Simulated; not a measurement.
# Molecular dynamics of CH5BF2OS (part 1 of 3)

- system: CH5BF2OS
- method: RKS PBE/def2-SVP

It belongs to a series of runs on one base structure; here: dynamics from the highest image of the converged band. Figures and captions count atoms from 1; the log counts them from 0 in places.

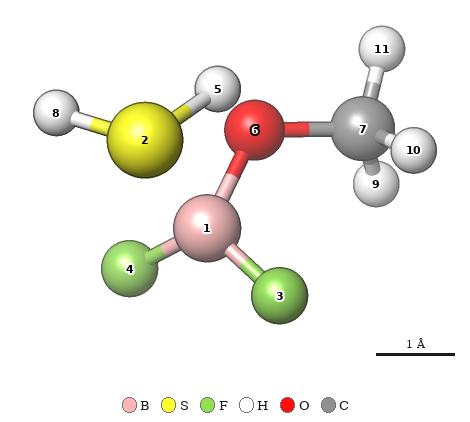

*The structure as given in the input (ball-and-stick view, seen at a tilt; atoms are numbered from 1 in the order of the input).*

## Input
```yaml
crystal:
  periodic: [false, false, false]
  atoms:
    - { symbol: B, position_ang: [-0.022782, -0.964952, 0.487361] }
    - { symbol: S, position_ang: [1.966547, -0.506503, 1.115163] }
    - { symbol: F, position_ang: [0.036104, -1.761182, -0.61127] }
    - { symbol: F, position_ang: [-0.766984, -1.401706, 1.530473] }
    - { symbol: H, position_ang: [1.000688, 0.593722, 0.481331] }
    - { symbol: O, position_ang: [-0.260654, 0.494931, 0.149187] }
    - { symbol: C, position_ang: [-0.779479, 0.853771, -1.137439] }
    - { symbol: H, position_ang: [1.602659, -0.178017, 2.386515] }
    - { symbol: H, position_ang: [-1.808513, 0.456306, -1.245698] }
    - { symbol: H, position_ang: [-0.15226, 0.455001, -1.961801] }
    - { symbol: H, position_ang: [-0.815428, 1.958429, -1.193822] }
basis:
  gaussian: { orbitals: def2-SVP }
hamiltonian:
  xc: pbe
md:
  timestep: 0.5
  n_steps: 200
  ensemble: nve
  temperature: 100.0
  initial_velocities: maxwell_boltzmann
  seed: 4363
```

Machine: 2 threads of Intel Xeon (Granite Rapids), 16 GiB of memory available, shared host.

Launched with:
```bash
dft run input.yaml --threads 2 --pin off --max-ram 3072MiB --backend cpu --events-out ev --progress --plain --runs-dir out
```

## What the program printed
```
Engine: dft, x86_64-unknown-linux-gnu
Functional definition: PBE
  parameter kappa = 0.804
  parameter beta = 0.06672455060314922
  exchange = pbe_x(kappa = kappa, mu = beta*pi^2/3)
  correlation = pbe_c(beta = beta)
1246 factors; their error is unknown
mean field evaluation 1: about -20083.4362 eV, gradient 5.7e1 eV
mean field evaluation 2: about -20069.0213 eV, gradient 1.0e2 eV
mean field evaluation 4: about -20089.5099 eV, gradient 5.9e0 eV
mean field evaluation 8: about -20089.5694 eV, gradient 1.4e-1 eV
mean field evaluation 16: about -20089.5086 eV, gradient 2.7e-4 eV
mean field -20089.50864638 eV, -738.2758255966 hartree, gradient 4.4e-5 eV, S^2 0.000000; 0 other end points of the search recorded, 0 dependent functions left out
the calculation of the forces begins
reference -20089.50867981 eV, -738.2758268251 hartree; 29, 29 occupied and 84, 84 virtual orbitals, 1246 factors
md step     0: t =     0.00 fs  T =   100.0 K  F+E_penalty+E_count = -20089.50864638 eV  E_kin = 0.116334 eV  conserved = -20089.39231238 eV  (29 SCF iters)
these checks for a lower state are left out or cut short: starts, cluster_reference, orbital_swaps, neighbouring_geometries, increment
1246 factors; their error is unknown
mean field -20089.50699577 eV, -738.2757649376 hartree, gradient 1.5e-5 eV, S^2 0.000000; 0 other end points of the search recorded, 0 dependent functions left out
the calculation of the forces begins
reference -20089.50702915 eV, -738.2757661643 hartree; 29, 29 occupied and 84, 84 virtual orbitals, 1246 factors
md step     1: t =     0.50 fs  T =    98.6 K  F+E_penalty+E_count = -20089.50699577 eV  E_kin = 0.114704 eV  conserved = -20089.39229211 eV  (31 SCF iters)
[... from here on the SCF iterations and repeated set-up lines of each step are left out, up to the last step ...]
md step     2: t =     1.00 fs  T =    94.6 K  F+E_penalty+E_count = -20089.50225110 eV  E_kin = 0.110014 eV  conserved = -20089.39223704 eV  (31 SCF iters)
md step     3: t =     1.50 fs  T =    88.6 K  F+E_penalty+E_count = -20089.49527453 eV  E_kin = 0.103114 eV  conserved = -20089.39216004 eV  (31 SCF iters)
md step     4: t =     2.00 fs  T =    81.8 K  F+E_penalty+E_count = -20089.48727100 eV  E_kin = 0.095191 eV  conserved = -20089.39208013 eV  (31 SCF iters)
md step     5: t =     2.50 fs  T =    75.2 K  F+E_penalty+E_count = -20089.47949319 eV  E_kin = 0.087477 eV  conserved = -20089.39201663 eV  (31 SCF iters)
md step     6: t =     3.00 fs  T =    69.6 K  F+E_penalty+E_count = -20089.47293641 eV  E_kin = 0.080953 eV  conserved = -20089.39198369 eV  (31 SCF iters)
md step     7: t =     3.50 fs  T =    65.4 K  F+E_penalty+E_count = -20089.46811296 eV  E_kin = 0.076126 eV  conserved = -20089.39198702 eV  (31 SCF iters)
md step     8: t =     4.00 fs  T =    62.7 K  F+E_penalty+E_count = -20089.46497152 eV  E_kin = 0.072950 eV  conserved = -20089.39202117 eV  (31 SCF iters)
md step     9: t =     4.50 fs  T =    61.0 K  F+E_penalty+E_count = -20089.46298624 eV  E_kin = 0.070915 eV  conserved = -20089.39207093 eV  (31 SCF iters)
md step    10: t =     5.00 fs  T =    59.5 K  F+E_penalty+E_count = -20089.46138317 eV  E_kin = 0.069265 eV  conserved = -20089.39211862 eV  (31 SCF iters)
md step    11: t =     5.50 fs  T =    57.8 K  F+E_penalty+E_count = -20089.45942001 eV  E_kin = 0.067272 eV  conserved = -20089.39214805 eV  (31 SCF iters)
md step    12: t =     6.00 fs  T =    55.4 K  F+E_penalty+E_count = -20089.45663679 eV  E_kin = 0.064487 eV  conserved = -20089.39214993 eV  (31 SCF iters)
md step    13: t =     6.50 fs  T =    52.3 K  F+E_penalty+E_count = -20089.45300281 eV  E_kin = 0.060879 eV  conserved = -20089.39212380 eV  (30 SCF iters)
md step    14: t =     7.00 fs  T =    48.9 K  F+E_penalty+E_count = -20089.44892470 eV  E_kin = 0.056847 eV  conserved = -20089.39207787 eV  (31 SCF iters)
md step    15: t =     7.50 fs  T =    45.6 K  F+E_penalty+E_count = -20089.44511974 eV  E_kin = 0.053094 eV  conserved = -20089.39202624 eV  (31 SCF iters)
md step    16: t =     8.00 fs  T =    43.3 K  F+E_penalty+E_count = -20089.44239585 eV  E_kin = 0.050411 eV  conserved = -20089.39198459 eV  (31 SCF iters)
md step    17: t =     8.50 fs  T =    42.5 K  F+E_penalty+E_count = -20089.44140588 eV  E_kin = 0.049440 eV  conserved = -20089.39196551 eV  (32 SCF iters)
md step    18: t =     9.00 fs  T =    43.4 K  F+E_penalty+E_count = -20089.44245031 eV  E_kin = 0.050476 eV  conserved = -20089.39197473 eV  (30 SCF iters)
md step    19: t =     9.50 fs  T =    45.9 K  F+E_penalty+E_count = -20089.44538542 eV  E_kin = 0.053375 eV  conserved = -20089.39200996 eV  (32 SCF iters)
md step    20: t =    10.00 fs  T =    49.5 K  F+E_penalty+E_count = -20089.44965614 eV  E_kin = 0.057594 eV  conserved = -20089.39206258 eV  (32 SCF iters)
md step    21: t =    10.50 fs  T =    53.6 K  F+E_penalty+E_count = -20089.45443071 eV  E_kin = 0.062310 eV  conserved = -20089.39212070 eV  (32 SCF iters)
md step    22: t =    11.00 fs  T =    57.3 K  F+E_penalty+E_count = -20089.45878781 eV  E_kin = 0.066615 eV  conserved = -20089.39217251 eV  (31 SCF iters)
md step    23: t =    11.50 fs  T =    59.9 K  F+E_penalty+E_count = -20089.46190403 eV  E_kin = 0.069695 eV  conserved = -20089.39220908 eV  (31 SCF iters)
md step    24: t =    12.00 fs  T =    61.0 K  F+E_penalty+E_count = -20089.46320282 eV  E_kin = 0.070978 eV  conserved = -20089.39222496 eV  (31 SCF iters)
md step    25: t =    12.50 fs  T =    60.4 K  F+E_penalty+E_count = -20089.46244792 eV  E_kin = 0.070231 eV  conserved = -20089.39221687 eV  (31 SCF iters)
md step    26: t =    13.00 fs  T =    58.1 K  F+E_penalty+E_count = -20089.45978217 eV  E_kin = 0.067596 eV  conserved = -20089.39218656 eV  (31 SCF iters)
md step    27: t =    13.50 fs  T =    54.6 K  F+E_penalty+E_count = -20089.45570143 eV  E_kin = 0.063562 eV  conserved = -20089.39213932 eV  (31 SCF iters)
md step    28: t =    14.00 fs  T =    50.6 K  F+E_penalty+E_count = -20089.45096696 eV  E_kin = 0.058882 eV  conserved = -20089.39208474 eV  (31 SCF iters)
md step    29: t =    14.50 fs  T =    46.8 K  F+E_penalty+E_count = -20089.44645374 eV  E_kin = 0.054419 eV  conserved = -20089.39203465 eV  (31 SCF iters)
md step    30: t =    15.00 fs  T =    43.8 K  F+E_penalty+E_count = -20089.44295728 eV  E_kin = 0.050956 eV  conserved = -20089.39200155 eV  (31 SCF iters)
md step    31: t =    15.50 fs  T =    42.1 K  F+E_penalty+E_count = -20089.44099974 eV  E_kin = 0.049006 eV  conserved = -20089.39199418 eV  (31 SCF iters)
md step    32: t =    16.00 fs  T =    41.8 K  F+E_penalty+E_count = -20089.44069910 eV  E_kin = 0.048686 eV  conserved = -20089.39201354 eV  (31 SCF iters)
md step    33: t =    16.50 fs  T =    42.7 K  F+E_penalty+E_count = -20089.44175727 eV  E_kin = 0.049705 eV  conserved = -20089.39205177 eV  (30 SCF iters)
md step    34: t =    17.00 fs  T =    44.3 K  F+E_penalty+E_count = -20089.44358266 eV  E_kin = 0.051488 eV  conserved = -20089.39209471 eV  (31 SCF iters)
md step    35: t =    17.50 fs  T =    45.9 K  F+E_penalty+E_count = -20089.44550698 eV  E_kin = 0.053380 eV  conserved = -20089.39212693 eV  (31 SCF iters)
md step    36: t =    18.00 fs  T =    47.2 K  F+E_penalty+E_count = -20089.44701548 eV  E_kin = 0.054876 eV  conserved = -20089.39213992 eV  (31 SCF iters)
md step    37: t =    18.50 fs  T =    47.9 K  F+E_penalty+E_count = -20089.44789335 eV  E_kin = 0.055762 eV  conserved = -20089.39213180 eV  (31 SCF iters)
md step    38: t =    19.00 fs  T =    48.3 K  F+E_penalty+E_count = -20089.44824983 eV  E_kin = 0.056141 eV  conserved = -20089.39210902 eV  (30 SCF iters)
md step    39: t =    19.50 fs  T =    48.4 K  F+E_penalty+E_count = -20089.44842211 eV  E_kin = 0.056340 eV  conserved = -20089.39208164 eV  (31 SCF iters)
md step    40: t =    20.00 fs  T =    48.8 K  F+E_penalty+E_count = -20089.44882401 eV  E_kin = 0.056766 eV  conserved = -20089.39205830 eV  (31 SCF iters)
md step    41: t =    20.50 fs  T =    49.7 K  F+E_penalty+E_count = -20089.44981346 eV  E_kin = 0.057770 eV  conserved = -20089.39204304 eV  (31 SCF iters)
md step    42: t =    21.00 fs  T =    51.2 K  F+E_penalty+E_count = -20089.45162760 eV  E_kin = 0.059592 eV  conserved = -20089.39203525 eV  (31 SCF iters)
md step    43: t =    21.50 fs  T =    53.6 K  F+E_penalty+E_count = -20089.45438855 eV  E_kin = 0.062357 eV  conserved = -20089.39203177 eV  (31 SCF iters)
md step    44: t =    22.00 fs  T =    56.8 K  F+E_penalty+E_count = -20089.45814837 eV  E_kin = 0.066118 eV  conserved = -20089.39203041 eV  (31 SCF iters)
md step    45: t =    22.50 fs  T =    60.9 K  F+E_penalty+E_count = -20089.46292774 eV  E_kin = 0.070898 eV  conserved = -20089.39202984 eV  (31 SCF iters)
md step    46: t =    23.00 fs  T =    65.9 K  F+E_penalty+E_count = -20089.46872855 eV  E_kin = 0.076696 eV  conserved = -20089.39203208 eV  (31 SCF iters)
md step    47: t =    23.50 fs  T =    71.8 K  F+E_penalty+E_count = -20089.47551106 eV  E_kin = 0.083472 eV  conserved = -20089.39203943 eV  (31 SCF iters)
md step    48: t =    24.00 fs  T =    78.3 K  F+E_penalty+E_count = -20089.48316109 eV  E_kin = 0.091107 eV  conserved = -20089.39205364 eV  (30 SCF iters)
md step    49: t =    24.50 fs  T =    85.4 K  F+E_penalty+E_count = -20089.49146797 eV  E_kin = 0.099394 eV  conserved = -20089.39207396 eV  (30 SCF iters)
md step    50: t =    25.00 fs  T =    92.9 K  F+E_penalty+E_count = -20089.50013513 eV  E_kin = 0.108037 eV  conserved = -20089.39209845 eV  (31 SCF iters)
md step    51: t =    25.50 fs  T =   100.3 K  F+E_penalty+E_count = -20089.50882090 eV  E_kin = 0.116698 eV  conserved = -20089.39212291 eV  (31 SCF iters)
md step    52: t =    26.00 fs  T =   107.5 K  F+E_penalty+E_count = -20089.51720361 eV  E_kin = 0.125059 eV  conserved = -20089.39214411 eV  (30 SCF iters)
md step    53: t =    26.50 fs  T =   114.2 K  F+E_penalty+E_count = -20089.52504040 eV  E_kin = 0.132882 eV  conserved = -20089.39215885 eV  (30 SCF iters)
md step    54: t =    27.00 fs  T =   120.4 K  F+E_penalty+E_count = -20089.53220734 eV  E_kin = 0.140040 eV  conserved = -20089.39216748 eV  (30 SCF iters)
md step    55: t =    27.50 fs  T =   126.0 K  F+E_penalty+E_count = -20089.53870261 eV  E_kin = 0.146532 eV  conserved = -20089.39217069 eV  (30 SCF iters)
md step    56: t =    28.00 fs  T =   131.1 K  F+E_penalty+E_count = -20089.54463571 eV  E_kin = 0.152468 eV  conserved = -20089.39216820 eV  (30 SCF iters)
md step    57: t =    28.50 fs  T =   135.9 K  F+E_penalty+E_count = -20089.55022818 eV  E_kin = 0.158071 eV  conserved = -20089.39215671 eV  (30 SCF iters)
md step    58: t =    29.00 fs  T =   140.7 K  F+E_penalty+E_count = -20089.55584760 eV  E_kin = 0.163716 eV  conserved = -20089.39213176 eV  (29 SCF iters)
md step    59: t =    29.50 fs  T =   146.1 K  F+E_penalty+E_count = -20089.56205029 eV  E_kin = 0.169957 eV  conserved = -20089.39209317 eV  (28 SCF iters)
md step    60: t =    30.00 fs  T =   152.6 K  F+E_penalty+E_count = -20089.56955651 eV  E_kin = 0.177505 eV  conserved = -20089.39205102 eV  (29 SCF iters)
md step    61: t =    30.50 fs  T =   160.8 K  F+E_penalty+E_count = -20089.57907498 eV  E_kin = 0.187047 eV  conserved = -20089.39202762 eV  (30 SCF iters)
md step    62: t =    31.00 fs  T =   171.0 K  F+E_penalty+E_count = -20089.59096762 eV  E_kin = 0.198920 eV  conserved = -20089.39204747 eV  (30 SCF iters)
md step    63: t =    31.50 fs  T =   182.9 K  F+E_penalty+E_count = -20089.60489769 eV  E_kin = 0.212776 eV  conserved = -20089.39212133 eV  (30 SCF iters)
md step    64: t =    32.00 fs  T =   195.5 K  F+E_penalty+E_count = -20089.61969592 eV  E_kin = 0.227462 eV  conserved = -20089.39223403 eV  (30 SCF iters)
md step    65: t =    32.50 fs  T =   207.4 K  F+E_penalty+E_count = -20089.63361106 eV  E_kin = 0.241263 eV  conserved = -20089.39234806 eV  (30 SCF iters)
md step    66: t =    33.00 fs  T =   217.0 K  F+E_penalty+E_count = -20089.64488485 eV  E_kin = 0.252463 eV  conserved = -20089.39242221 eV  (30 SCF iters)
md step    67: t =    33.50 fs  T =   223.5 K  F+E_penalty+E_count = -20089.65238232 eV  E_kin = 0.259952 eV  conserved = -20089.39243074 eV  (31 SCF iters)
md step    68: t =    34.00 fs  T =   226.6 K  F+E_penalty+E_count = -20089.65598550 eV  E_kin = 0.263612 eV  conserved = -20089.39237322 eV  (31 SCF iters)
md step    69: t =    34.50 fs  T =   227.2 K  F+E_penalty+E_count = -20089.65660615 eV  E_kin = 0.264336 eV  conserved = -20089.39227060 eV  (31 SCF iters)
md step    70: t =    35.00 fs  T =   226.7 K  F+E_penalty+E_count = -20089.65586638 eV  E_kin = 0.263712 eV  conserved = -20089.39215463 eV  (30 SCF iters)
md step    71: t =    35.50 fs  T =   226.5 K  F+E_penalty+E_count = -20089.65560425 eV  E_kin = 0.263547 eV  conserved = -20089.39205707 eV  (30 SCF iters)
md step    72: t =    36.00 fs  T =   228.1 K  F+E_penalty+E_count = -20089.65736815 eV  E_kin = 0.265364 eV  conserved = -20089.39200387 eV  (30 SCF iters)
md step    73: t =    36.50 fs  T =   232.1 K  F+E_penalty+E_count = -20089.66200782 eV  E_kin = 0.269997 eV  conserved = -20089.39201076 eV  (30 SCF iters)
md step    74: t =    37.00 fs  T =   238.4 K  F+E_penalty+E_count = -20089.66942465 eV  E_kin = 0.277343 eV  conserved = -20089.39208215 eV  (29 SCF iters)
md step    75: t =    37.50 fs  T =   246.1 K  F+E_penalty+E_count = -20089.67851012 eV  E_kin = 0.286301 eV  conserved = -20089.39220925 eV  (29 SCF iters)
md step    76: t =    38.00 fs  T =   253.5 K  F+E_penalty+E_count = -20089.68730383 eV  E_kin = 0.294936 eV  conserved = -20089.39236762 eV  (30 SCF iters)
md step    77: t =    38.50 fs  T =   258.6 K  F+E_penalty+E_count = -20089.69340801 eV  E_kin = 0.300893 eV  conserved = -20089.39251474 eV  (30 SCF iters)
md step    78: t =    39.00 fs  T =   259.7 K  F+E_penalty+E_count = -20089.69467749 eV  E_kin = 0.302084 eV  conserved = -20089.39259329 eV  (28 SCF iters)
md step    79: t =    39.50 fs  T =   255.8 K  F+E_penalty+E_count = -20089.69011010 eV  E_kin = 0.297561 eV  conserved = -20089.39254880 eV  (30 SCF iters)
md step    80: t =    40.00 fs  T =   247.8 K  F+E_penalty+E_count = -20089.68065617 eV  E_kin = 0.288296 eV  conserved = -20089.39236036 eV  (30 SCF iters)
md step    81: t =    40.50 fs  T =   238.4 K  F+E_penalty+E_count = -20089.66945067 eV  E_kin = 0.277371 eV  conserved = -20089.39207935 eV  (30 SCF iters)
md step    82: t =    41.00 fs  T =   231.3 K  F+E_penalty+E_count = -20089.66095394 eV  E_kin = 0.269124 eV  conserved = -20089.39183037 eV  (30 SCF iters)
md step    83: t =    41.50 fs  T =   229.8 K  F+E_penalty+E_count = -20089.65903137 eV  E_kin = 0.267281 eV  conserved = -20089.39175040 eV  (30 SCF iters)
md step    84: t =    42.00 fs  T =   234.7 K  F+E_penalty+E_count = -20089.66490798 eV  E_kin = 0.273015 eV  conserved = -20089.39189301 eV  (31 SCF iters)
md step    85: t =    42.50 fs  T =   244.3 K  F+E_penalty+E_count = -20089.67638603 eV  E_kin = 0.284202 eV  conserved = -20089.39218360 eV  (31 SCF iters)
md step    86: t =    43.00 fs  T =   254.9 K  F+E_penalty+E_count = -20089.68896407 eV  E_kin = 0.296492 eV  conserved = -20089.39247165 eV  (31 SCF iters)
md step    87: t =    43.50 fs  T =   262.6 K  F+E_penalty+E_count = -20089.69809785 eV  E_kin = 0.305466 eV  conserved = -20089.39263174 eV  (31 SCF iters)
md step    88: t =    44.00 fs  T =   265.2 K  F+E_penalty+E_count = -20089.70114801 eV  E_kin = 0.308526 eV  conserved = -20089.39262156 eV  (31 SCF iters)
```

Time and hardware: the PBE/def2-SVP dynamics run behind this (11 atoms in its input) took 3.4 min on 2 threads of Intel Xeon 6975P-C (Granite Rapids). The machine was shared with other jobs. The program was a development build.
